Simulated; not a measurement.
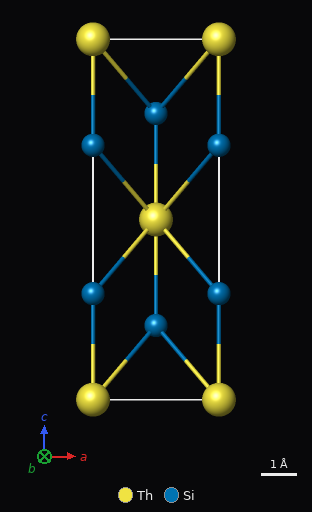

A crystal of ThSi$_{2}$ (built on the MoSi2 type) (coarse preliminary run), before the relaxation. The picture is a ball-and-stick view of the conventional cell (2 times the calculation's cell), seen along the b axis. Lengths and directions refer to the drawn axes.

Case: volume 23.019 Å^3/atom.

Theory: DFT PBE, scalar-relativistic, plane waves, PAW.

Input file:
```yaml
crystal:
  lattice:
    - [-1.8203711002, 1.8203711002, 5.2099461613]
    - [1.8203711002, -1.8203711002, 5.2099461613]
    - [1.8203711002, 1.8203711002, -5.2099461613]
  atoms:
    - { symbol: Th, position: [0.0, 0.0, 0.0] }
    - { symbol: Si, position: [0.2941295672, 0.2941295672, 0.0] }
    - { symbol: Si, position: [0.7058704328, 0.7058704328, 0.0] }
basis:
  ecutwfc: 420
  ecutrho_ratio: 4
kpoints:
  mp_grid: { grid: [6, 6, 6] }
hamiltonian:
  xc: pbe
scf:
  occupations: { method: gaussian, width: 0.05 }
output:
  forces: true
  stress: true
  eigenvalues: true
relax:
  f_tol: 0.04
  max_steps: 40
  cell: { stress_tol: 0.4, fix: [volume] }
```

Launched with:
```bash
dft run input.yaml --threads 2 --pin off --max-ram 3072MiB --backend cpu --events-out ev --progress --plain --runs-dir out
```

Q: Predict the outcome.

A: The atoms keep their places relative to the cell (all moves are under 0.005 Å). The drawn cell changes at constant volume: a = b 3.641 → 3.631 Å (−0.3 %), c 10.420 → 10.474 Å (+0.5 %). Among the contacts that change: Th1–Si2 3.065 → 3.084 Å. The space group stays I4/mmm (No. 139). After 1 accepted move (3 points after the start) the energy has fallen by 0.6 meV per atom. Largest force component: 0.066 eV/Å at the start, 0.0031 eV/Å at the end. The pressure goes from −7.96 to −8.13 GPa. The line search rejected the trial step at point 1 of the run. The SCF was repeated once at an unchanged geometry on a basis and grid sized afresh for the cell, which shifted the energy by less than 0.05 meV per atom at most. The run took 5 s on 2 threads of Arm Neoverse V1, with other jobs on the host, peak memory 0.36 GiB.

History of the run:

| step | E − E(0), meV/atom | largest force component, eV/Å | pressure, GPa | note |
| --- | --- | --- | --- | --- |
| 0 | 0.00 | 0.0662 | -7.96 |  |
| 1 | 0.22 | 0.1140 | -8.31 | rejected |
| 2 | -0.64 | 0.0031 | -8.13 |  |
| 3 | -0.64 | 0.0031 | -8.13 | same geometry, new basis |

Final geometry:

```
CELL_PARAMETERS angstrom
-1.81566 1.81566 5.23702
1.81566 -1.81566 5.23702
1.81566 1.81566 -5.23702
ATOMIC_POSITIONS crystal
Th 0.00000 0.00000 0.00000
Si 0.29444 0.29444 0.00000
Si 0.70556 0.70556 0.00000
```
